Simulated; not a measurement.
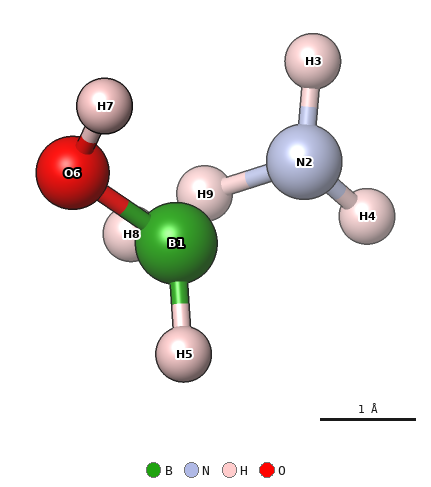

**Figure 1.** The input geometry (ball-and-stick view, seen at a tilt; atoms are numbered from 1 in the order of the input).

# Geometry relaxation, with input and output: BNH6O

BNH6O, computed with RKS PBE0-D4/def2-SVP.

The input holds or restrains some coordinates. It belongs to a series of runs on one base structure; here: pulled along the bonds that form and break, towards end A. Figures and captions count atoms from 1; the log counts them from 0 in places.

## Input
```yaml
crystal:
  periodic: [false, false, false]
  atoms:
    - { symbol: B, position_ang: [0.0, 0.0, 0.0] }
    - { symbol: "N", position_ang: [0.0, 0.0, 1.9] }
    - { symbol: H, position_ang: [-0.877, -0.2713, 2.43] }
    - { symbol: H, position_ang: [0.877, 0.2713, 2.43] }
    - { symbol: H, position_ang: [1.0305, 0.0, -0.595] }
    - { symbol: O, position_ang: [-1.2211, 0.0, -0.705] }
    - { symbol: H, position_ang: [-1.7308, -0.8467, -0.4965] }
    - { symbol: H, position_ang: [-0.1864, 1.4017, 0.4698] }
    - { symbol: H, position_ang: [-0.1534, 1.1538, 1.3606] }
basis:
  gaussian: { orbitals: def2-SVP }
hamiltonian:
  xc: pbe0
  dispersion: d4
relax:
  f_tol: 0.15
  max_steps: 25
  restrain:
    - { distance: [0, 7], at: 2.39, k: 30.0 }
    - { distance: [8, 1], at: 2.26, k: 30.0 }
    - { distance: [0, 1], at: 1.55, k: 30.0 }
    - { distance: [8, 7], at: 0.66, k: 30.0 }
output:
  orbitals: {}
```

Run on 1 thread of Arm Neoverse V1, 24 GiB of memory available, shared host.

Run as:
```bash
dft run input.yaml --threads 1 --pin off --max-ram 2048MiB --backend cpu --events-out ev --progress --plain --runs-dir out
```

## What the program printed
```
The last accepted step is kept in [file] (removed where the run ends without a failure and the disk answers)
Engine: dft, aarch64-unknown-linux-gnu
Functional definition: PBE0
  parameter a = 0.25
  parameter kappa = 0.804
  parameter beta = 0.06672455060314922
  exchange = (1 - a)*pbe_x(kappa = kappa, mu = beta*pi^2/3) + a*exact_x
  correlation = pbe_c(beta = beta)
800 factors; integrals over basis functions are off by at most 3.4e-4 eV
mean field evaluation 1: about -4294.4708 eV, gradient 5.7e1 eV
mean field evaluation 2: about -4286.8723 eV, gradient 8.3e1 eV
mean field evaluation 4: about -4300.5970 eV, gradient 1.8e0 eV
mean field evaluation 8: about -4300.6019 eV, gradient 3.8e-2 eV
mean field -4300.60187174 eV, -158.0442037339 hartree, gradient 6.6e-5 eV, S^2 0.000000; 0 other end points of the search recorded, 0 dependent functions left out
the calculation of the forces begins
reference -4300.60189614 eV, -158.0442046305 hartree; 13, 13 occupied and 59, 59 virtual orbitals, 800 factors
relax step   1: F+E_penalty+E_count = -4300.68477916 eV  Δ(F+E_penalty+E_count) = +0.000e0 eV  max|allowed force component| = 4.071e0 eV/Å  E_restraint = 29.36363398 eV  max|allowed force component, restraints' pulls added| = 2.675e1 eV/Å  Δτ_max = 0.0000 Å  (23 SCF iters, accepted)
  distance B 0 - H 7 = 1.4900 Å
  distance H 8 - N 1 = 1.2829 Å
  distance B 0 - N 1 = 1.9000 Å
  distance H 8 - H 7 = 0.9252 Å
these checks for a lower state are left out or cut short: starts, cluster_reference, orbital_swaps, neighbouring_geometries, increment
800 factors; integrals over basis functions are off by at most 5.1e-4 eV
mean field evaluation 16: about -4300.7736 eV, gradient 2.8e0 eV
mean field -4300.80506772 eV, -158.0516710483 hartree, gradient 2.1e-5 eV, S^2 0.000000; 0 other end points of the search recorded, 0 dependent functions left out
[... from here on the field's lines of each further geometry are left out, up to the last ...]
relax step   2: F+E_penalty+E_count = -4300.89019671 eV  Δ(F+E_penalty+E_count) = -2.054e-1 eV  max|allowed force component| = 2.781e0 eV/Å  E_restraint = 14.01024598 eV  max|allowed force component, restraints' pulls added| = 2.041e1 eV/Å  Δτ_max = 0.1947 Å  (32 SCF iters, accepted)
relax step   3: F+E_penalty+E_count = -4301.69821149 eV  Δ(F+E_penalty+E_count) = -8.080e-1 eV  max|allowed force component| = 3.021e0 eV/Å  E_restraint = 3.63751474 eV  max|allowed force component, restraints' pulls added| = 1.134e1 eV/Å  Δτ_max = 0.1948 Å  (29 SCF iters, accepted)
relax step   4: F+E_penalty+E_count = -4303.01028303 eV  Δ(F+E_penalty+E_count) = -1.312e0 eV  max|allowed force component| = 2.658e0 eV/Å  E_restraint = 0.15799403 eV  max|allowed force component, restraints' pulls added| = 3.480e0 eV/Å  Δτ_max = 0.1941 Å  (28 SCF iters, accepted)
relax step   5: F+E_penalty+E_count = -4303.87371098 eV  Δ(F+E_penalty+E_count) = -8.634e-1 eV  max|allowed force component| = 1.720e0 eV/Å  E_restraint = 0.13537238 eV  max|allowed force component, restraints' pulls added| = 1.882e0 eV/Å  Δτ_max = 0.1946 Å  (29 SCF iters, accepted)
relax step   6: F+E_penalty+E_count = -4304.10382381 eV  Δ(F+E_penalty+E_count) = -2.301e-1 eV  max|allowed force component| = 2.033e0 eV/Å  E_restraint = 0.17333253 eV  max|allowed force component, restraints' pulls added| = 2.067e0 eV/Å  Δτ_max = 0.1944 Å  (27 SCF iters, accepted)
relax step   7: F+E_penalty+E_count = -4304.13159636 eV  Δ(F+E_penalty+E_count) = -2.777e-2 eV  max|allowed force component| = 1.831e0 eV/Å  E_restraint = 0.15333247 eV  max|allowed force component, restraints' pulls added| = 1.801e0 eV/Å  Δτ_max = 0.1238 Å  (26 SCF iters, accepted)
relax step   8: F+E_penalty+E_count = -4304.19093019 eV  Δ(F+E_penalty+E_count) = -5.933e-2 eV  max|allowed force component| = 3.169e0 eV/Å  E_restraint = 0.13652063 eV  max|allowed force component, restraints' pulls added| = 1.726e0 eV/Å  Δτ_max = 0.1000 Å  (27 SCF iters, accepted)
relax step   9: F+E_penalty+E_count = -4304.24501586 eV  Δ(F+E_penalty+E_count) = -5.409e-2 eV  max|allowed force component| = 2.074e0 eV/Å  E_restraint = 0.13265854 eV  max|allowed force component, restraints' pulls added| = 3.229e-1 eV/Å  Δτ_max = 0.0768 Å  (27 SCF iters, accepted)
the calculation of the forces begins
reference -4304.16649571 eV, -158.1752012485 hartree; 13, 13 occupied and 59, 59 virtual orbitals, 800 factors
relax step  10: F+E_penalty+E_count = -4304.24973777 eV  Δ(F+E_penalty+E_count) = -4.722e-3 eV  max|allowed force component| = 2.065e0 eV/Å  E_restraint = 0.13098450 eV  max|allowed force component, restraints' pulls added| = 1.150e-1 eV/Å  Δτ_max = 0.1046 Å  (24 SCF iters, accepted)
```

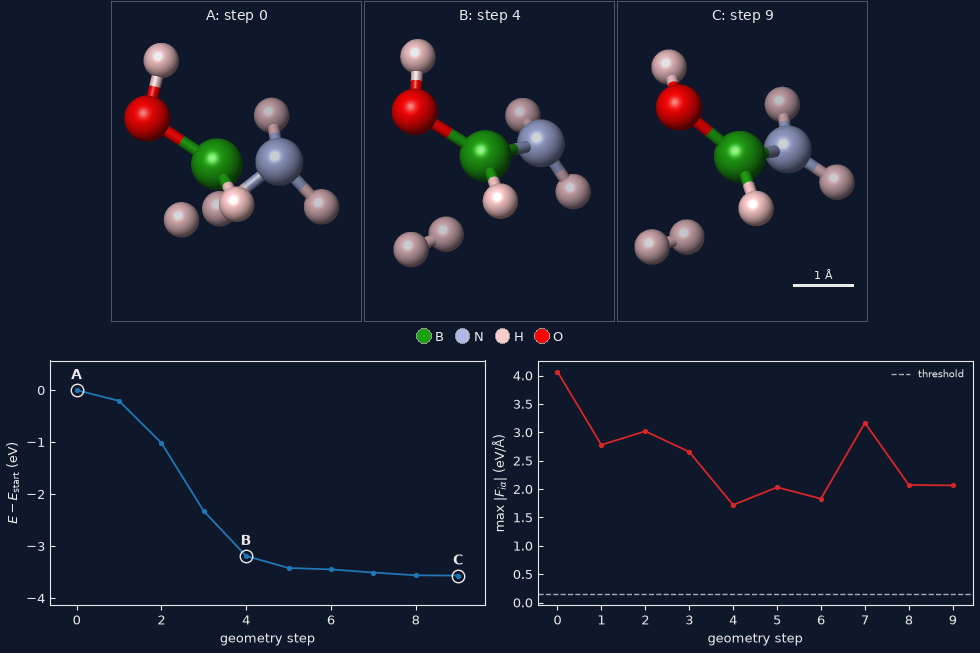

**Figure 2.** Frames of the restrained relaxation (ball-and-stick view, seen at a tilt) above the curves, on which the letters mark them (the first geometry is step 0 here and step 1 in the log).

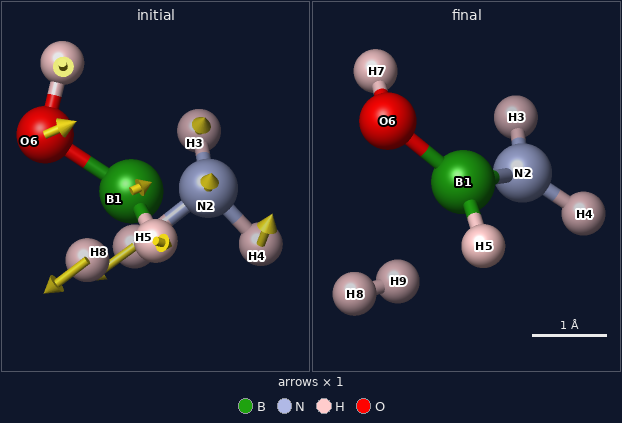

**Figure 3.** Before (left) and after (right) the restrained relaxation, at one scale (ball-and-stick view, seen at a tilt). The yellow arrows give the displacements, at true length. H9 moves most after the best rigid fit: 0.81 Å. By element the largest moves are H 0.81 Å, O 0.49 Å, N 0.33 Å, B 0.33 Å. Distances before and after: N2–H9 1.283 → 2.272 Å, B1–N2 1.900 → 1.479 Å, H8–H9 0.925 → 0.719 Å, N2–H3 1.060 → 1.009 Å. New bonds form: H8–H9 (0.93 → 0.72 Å). Among the angles that change: H3–N2–H4 120.0° → 113.2°, B1–O6–H7 109.5° → 114.1°, H5–B1–O6 120.0° → 117.6°. After 9 geometry steps the energy has fallen by 3.565 eV. The largest force component goes from 4.1 to 2.1 eV/Å. (Atoms are counted from 1 in the order of the input.)

```
  distance B 0 - H 7 = 2.4011 Å
  distance H 8 - N 1 = 2.2720 Å
  distance B 0 - N 1 = 1.4790 Å
  distance H 8 - H 7 = 0.7185 Å
800 factors; integrals over basis functions are off by at most 6.7e-4 eV
mean field -4304.16647332 eV, -158.1752004257 hartree, gradient 7.8e-5 eV, S^2 0.000000; 1 other end points of the search recorded, 0 dependent functions left out
the calculation of the forces begins
reference -4304.16649571 eV, -158.1752012485 hartree; 13, 13 occupied and 59, 59 virtual orbitals, 800 factors
Total energy: -4304.24976016 eV, -158.1782611605 hartree
Atom 0 at     0.059504    -0.197439     0.232595 Å, force    -0.026899    -0.445533     2.057108 eV/Å
Atom 1 at    -0.005105    -0.299699     1.706634 Å, force     0.185687    -0.191151    -2.065227 eV/Å
Atom 2 at    -0.824407    -0.598183     2.215078 Å, force    -0.115038    -0.005839     0.050920 eV/Å
Atom 3 at     0.831412    -0.280685     2.274501 Å, force    -0.004131     0.008277    -0.090308 eV/Å
Atom 4 at     1.124480     0.041095    -0.286270 Å, force    -0.020318    -0.010888     0.020837 eV/Å
Atom 5 at    -1.011916    -0.383271    -0.585840 Å, force     0.114396     0.012863     0.089199 eV/Å
Atom 6 at    -1.830353    -0.581123    -0.121744 Å, force    -0.028592    -0.006450     0.025648 eV/Å
Atom 7 at    -0.361055     2.162961     0.362655 Å, force    -0.347035     1.105531    -1.537021 eV/Å
Atom 8 at    -0.243760     1.845144     0.996291 Å, force     0.241930    -0.466811     1.448844 eV/Å
Dipole moment:    -0.245052    -0.153716     0.510757 e Å
```

## Trajectory as extended XYZ (Å, eV, eV/Å), 10 frames, from step=1 to step=10
```
9
Properties=species:S:1:pos:R:3:forces:R:3 step=1 energy=-4300.68478
B     0.0000    0.0000    0.0000   -1.7619   4.0708   1.5714
N     0.0000    0.0000    1.9000   -0.3536  -0.0567   0.1497
H    -0.8770   -0.2713    2.4300    1.8373   0.1821  -0.4266
H     0.8770    0.2713    2.4300   -1.4459  -1.2568  -0.5275
H     1.0305    0.0000   -0.5950    0.7014  -0.7779   0.3619
O    -1.2211    0.0000   -0.7050   -0.4414  -3.3466   1.6173
H    -1.7308   -0.8467   -0.4965    0.8523   1.5959  -0.6964
H    -0.1864    1.4017    0.4698    0.7511   1.3325  -2.5512
H    -0.1534    1.1538    1.3606   -0.1391  -1.7432   0.5013
9
Properties=species:S:1:pos:R:3:forces:R:3 step=2 energy=-4300.89020
B     0.0043   -0.1200    0.0459   -1.7822   2.1903   2.7805
N     0.0237   -0.1420    1.8778    0.3158  -1.4946  -1.1494
H    -0.8624   -0.2765    2.4284    1.4733   0.1290  -0.7706
H     0.8587    0.2512    2.4209   -1.7198  -1.1794  -1.1746
H     1.0341   -0.0126   -0.5848    0.1561  -0.2973   0.5940
O    -1.2110   -0.0288   -0.6817    1.4123  -2.2406   1.6156
H    -1.7326   -0.8432   -0.5030    0.0692   0.8658  -0.1301
H    -0.2002    1.5874    0.5266    0.0947   1.8869  -1.1274
H    -0.1758    1.2931    1.2638   -0.0195   0.1399  -0.6381
9
Properties=species:S:1:pos:R:3:forces:R:3 step=3 energy=-4301.69821
B     0.0026   -0.2608    0.1286   -0.4190   2.3242   2.5020
N     0.0556   -0.3187    1.8387    0.1148  -0.0380  -1.5855
H    -0.8480   -0.2761    2.4107    1.6555  -0.0608  -1.4108
H     0.8327    0.2360    2.3937   -1.9483  -1.7885  -1.9516
H     1.0270   -0.0110   -0.5688   -0.4599  -0.6376   1.2276
O    -1.1770   -0.0542   -0.6559    1.6659  -2.1430   1.7888
H    -1.7374   -0.8318   -0.5005   -0.4689   0.4693  -0.0210
H    -0.2206    1.7541    0.5597   -0.2257   2.4442  -3.0207
H    -0.1961    1.4714    1.1878    0.0857  -0.5698   2.4712
9
Properties=species:S:1:pos:R:3:forces:R:3 step=4 energy=-4303.01028
B     0.0342   -0.3298    0.2227   -1.0056   2.0360   1.3092
N     0.0714   -0.4343    1.7667   -0.3295   0.7301  -1.3667
H    -0.7914   -0.2837    2.3370    0.5340  -0.4979  -1.1570
H     0.7664    0.1527    2.3009   -0.3527  -1.2662  -1.3261
H     0.9933   -0.0513   -0.4926    0.3612  -0.4963   0.9579
O    -1.1200   -0.1173   -0.6057    1.2900  -1.8821   1.5901
H    -1.7523   -0.8365   -0.4758   -0.4108   0.3741   0.1268
H    -0.2441    1.9467    0.5552   -0.2029   1.7367  -2.6575
H    -0.2187    1.6621    1.1854    0.1162  -0.7344   2.5232
9
Properties=species:S:1:pos:R:3:forces:R:3 step=5 energy=-4303.87371
B     0.0377   -0.2043    0.2360   -1.4763  -0.8267   0.1493
N     0.0365   -0.4447    1.6983    0.0209   0.7986  -1.2149
H    -0.8156   -0.3255    2.2495   -0.0013  -0.2300  -0.4330
H     0.7851    0.0066    2.2438   -0.1204  -0.6302  -0.5861
H     1.0686   -0.0945   -0.3978    0.0705   0.3398   0.4626
O    -1.1039   -0.2441   -0.6308    1.1425  -0.9473   1.7203
H    -1.7930   -0.8743   -0.3350    0.4323   0.8072  -0.0027
H    -0.2768    2.1384    0.5608   -0.1993   1.0769  -1.1533
H    -0.1998    1.7512    1.1691    0.1312  -0.3884   1.0577
9
Properties=species:S:1:pos:R:3:forces:R:3 step=6 energy=-4304.10382
B     0.0762   -0.2158    0.2190   -2.0332  -0.9469   0.5885
N     0.0219   -0.4453    1.6732    0.4027   0.5445  -1.4106
H    -0.8361   -0.3110    2.1986   -0.0674  -0.1790  -0.1411
H     0.8153   -0.1105    2.2296   -0.2756  -0.3750  -0.3679
H     1.1150   -0.0418   -0.3335    0.4174   0.2238  -0.0587
O    -1.0500   -0.3191   -0.6460    0.7399  -0.6095   1.9439
H    -1.8217   -0.7414   -0.1961    0.8951   0.6864  -0.4825
H    -0.3544    2.1384    0.5211   -0.2741   0.9708  -1.0210
H    -0.2275    1.7552    1.1280    0.1953  -0.3152   0.9495
9
Properties=species:S:1:pos:R:3:forces:R:3 step=7 energy=-4304.13160
B     0.0640   -0.1974    0.2132   -0.1781  -0.9182   0.3512
N    -0.0032   -0.4313    1.6688    0.2777   0.3752  -1.8306
H    -0.8703   -0.3727    2.1899   -0.0126  -0.1324  -0.0465
H     0.7979   -0.1783    2.2372   -0.0630  -0.0972  -0.0660
H     1.1788    0.0543   -0.3445   -1.1726  -0.2230   0.6245
O    -1.0384   -0.4040   -0.6313    0.3146   0.0250   1.8008
H    -1.8259   -0.6704   -0.0948    0.9309   0.3200  -0.7721
H    -0.3439    2.1562    0.4826   -0.2977   1.0897  -1.1331
H    -0.2203    1.7524    1.0728    0.2009  -0.4391   1.0719
9
Properties=species:S:1:pos:R:3:forces:R:3 step=8 energy=-4304.19093
B     0.0690   -0.2131    0.2037    0.7523  -0.3871   3.1687
N     0.0021   -0.3736    1.6686    0.3728  -0.0285  -1.7235
H    -0.8624   -0.4668    2.1872    0.0281  -0.0192  -0.0585
H     0.8027   -0.1908    2.2565    0.0348  -0.0698   0.0023
H     1.1173    0.0295   -0.3359    0.1098   0.0234   0.0266
O    -1.0081   -0.3625   -0.5454   -0.9284  -0.1473  -1.7260
H    -1.8181   -0.6591   -0.1419   -0.2655  -0.0403   0.3870
H    -0.3479    2.1391    0.4401   -0.3901   1.2063  -1.5490
H    -0.2159    1.8061    1.0609    0.2863  -0.5374   1.4724
9
Properties=species:S:1:pos:R:3:forces:R:3 step=9 energy=-4304.24502
B     0.0596   -0.2111    0.2178    0.3025  -0.4722   2.0742
N     0.0206   -0.3432    1.6897   -0.2206  -0.1326  -2.0186
H    -0.8378   -0.4948    2.2064    0.0902  -0.0266   0.0295
H     0.8402   -0.2549    2.2761   -0.0305  -0.0016  -0.1524
H     1.1290    0.0230   -0.2969   -0.0531  -0.0226  -0.0232
O    -1.0134   -0.3832   -0.6000    0.2723   0.0776   0.0639
H    -1.8241   -0.5849   -0.1327   -0.2569  -0.0687   0.1136
H    -0.3677    2.1461    0.4027   -0.3251   1.1522  -1.5179
H    -0.2677    1.8119    1.0307    0.2213  -0.5056   1.4310
9
Properties=species:S:1:pos:R:3:forces:R:3 step=10 energy=-4304.24974
B     0.0595   -0.1974    0.2326   -0.0269  -0.4455   2.0571
N    -0.0051   -0.2997    1.7066    0.1857  -0.1912  -2.0652
H    -0.8244   -0.5982    2.2151   -0.1150  -0.0058   0.0509
H     0.8314   -0.2807    2.2745   -0.0041   0.0083  -0.0903
H     1.1245    0.0411   -0.2863   -0.0203  -0.0109   0.0208
O    -1.0119   -0.3833   -0.5858    0.1144   0.0129   0.0892
H    -1.8304   -0.5811   -0.1217   -0.0286  -0.0065   0.0256
H    -0.3611    2.1630    0.3627   -0.3470   1.1055  -1.5370
H    -0.2438    1.8451    0.9963    0.2419  -0.4668   1.4488
```

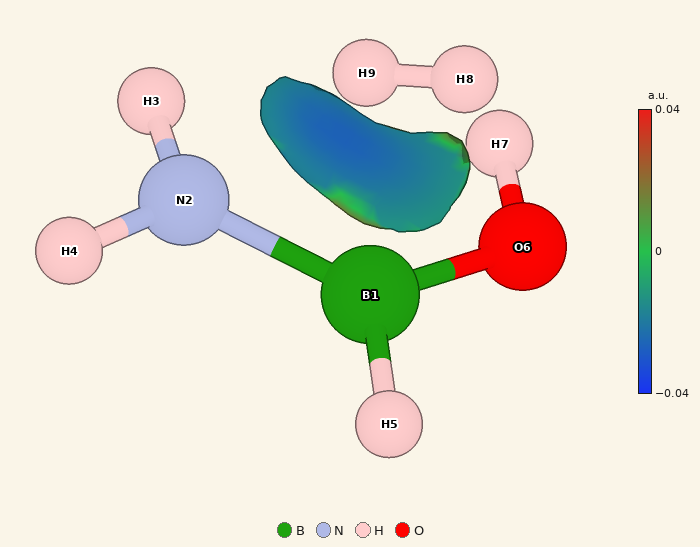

**Figure 4.** Non-covalent interaction (NCI) plot: the surface where the reduced density gradient is 0.5, for densities under 0.05 a.u., coloured by sign(λ₂)ρ; seen from the side.

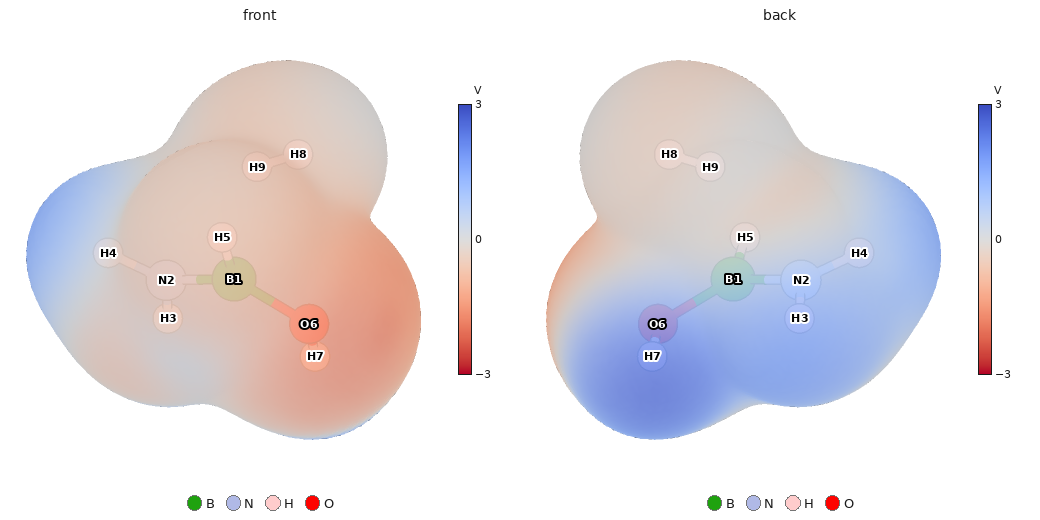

**Figure 5.** The electrostatic potential painted on the density surface at 0.001 e/bohr³, seen at a tilt and from behind; the colour scale runs from red (negative) to blue (positive).

## Results in brief

| quantity | value |
| --- | --- |
| outcome | converged under the restraints of the input |
| total energy | −4304.2498 eV |
| mean-field energy | −4304.1665 eV |
| largest force (length of the vector) at the end, held atoms and coordinates included | 2.105 eV/Å |
| wall time | 23 s |
| peak memory | 0.14 GiB |
